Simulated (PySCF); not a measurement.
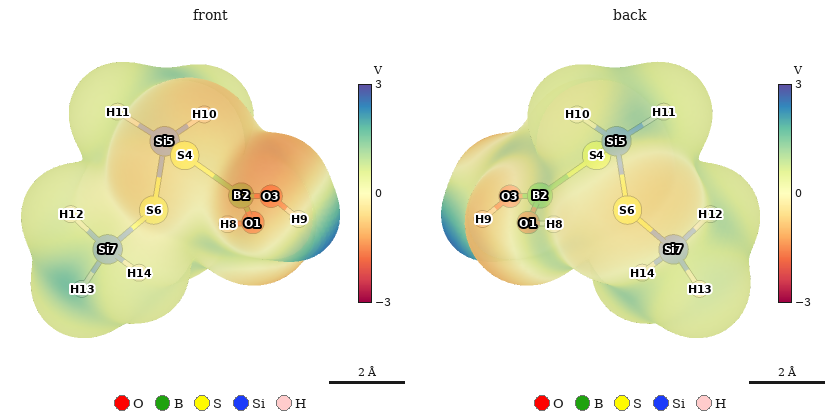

*BH7O2S2Si2. The molecular electrostatic potential painted on the density surface at 0.002 e/bohr³, seen from the front and from behind; the colour scale runs from red (negative) to blue (positive).*

Geometry: PBE0-D3(BJ)/def2-SVP.

All numbers below come from PBE0/pcSseg-1, SCF density, gas phase, non-relativistic (PySCF 2.14.0).

Input

```
{"job": {"kind": "nmr", "xc": "PBE0", "basis": "pcSseg-1"}, "charge": 0, "multiplicity": 1}
O     -1.877631    -0.374403    -0.706994
B     -0.913130    -0.684073    -1.600135
O     -1.179680    -1.498904    -2.645569
S      0.852174    -0.093173    -1.536224
Si     0.685984     1.652691    -0.324377
S     -0.221757     1.211838     1.592997
Si     0.928759    -0.557767     2.095962
H     -1.591769     0.105791     0.088821
H     -2.087251    -1.823768    -2.607703
H     -0.197983     2.698670    -0.908809
H      2.072741     2.160700    -0.142458
H      2.356213    -0.350457     1.721319
H      0.789719    -0.699433     3.572234
H      0.378185    -1.762049     1.415789
```

Launched as:

```sh
OMP_NUM_THREADS=1 python cluster_run.py task.json out
```

Where is the surface potential most negative and most positive?

Answer. The most negative region (about −1.4 V, or −32 kcal/mol for a unit charge) lies over O3, the most positive (about +2.5 V, or +58 kcal/mol for a unit charge) over H9. O3 is a likely acceptor of a hydrogen bond.

The PBE0/pcSseg-1 NMR shielding run behind this (14 atoms in its input) took 33 s of wall time on one thread of Arm Neoverse V1, with a peak memory of 1 GiB. The host was shared with other jobs.
